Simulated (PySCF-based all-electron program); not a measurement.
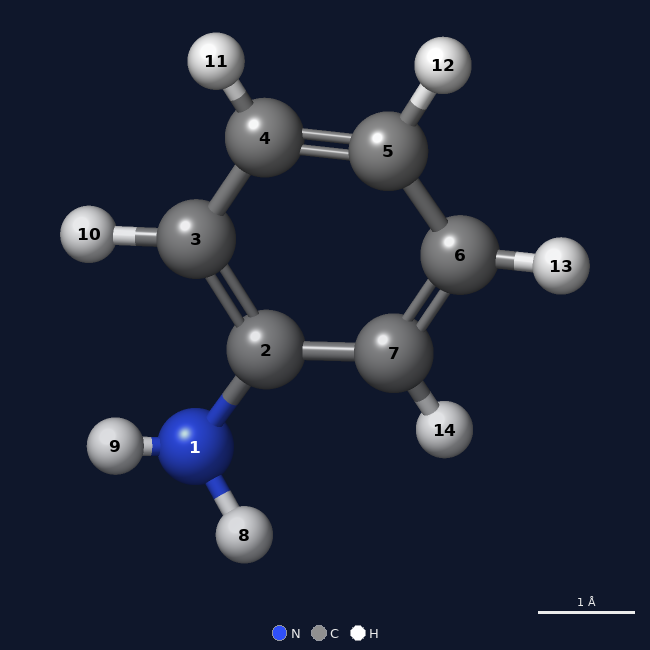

Simulated data, not a measurement (program: PySCF-based all-electron program).

Orthographic view with a scale bar. Geometry: a fixed input geometry, not necessarily a minimum.

Write Cartesian coordinates in Å in the frame of the picture: x to the right, y up, z towards the viewer, origin at the mean of the atomic positions.

```xyz
14
C6H7N
N   -1.15  -1.71  -1.16
C   -0.41  -0.69  -0.45
C   -1.14   0.47   0.07
C   -0.43   1.53   0.64
C    0.87   1.39   0.89
C    1.62   0.30   0.32
C    0.92  -0.73  -0.18
H   -0.64  -2.63  -1.10
H   -1.99  -1.70  -1.01
H   -2.27   0.51  -0.19
H   -0.94   2.33   0.98
H    1.44   2.28   1.28
H    2.67   0.18   0.55
H    1.45  -1.53  -0.64
```
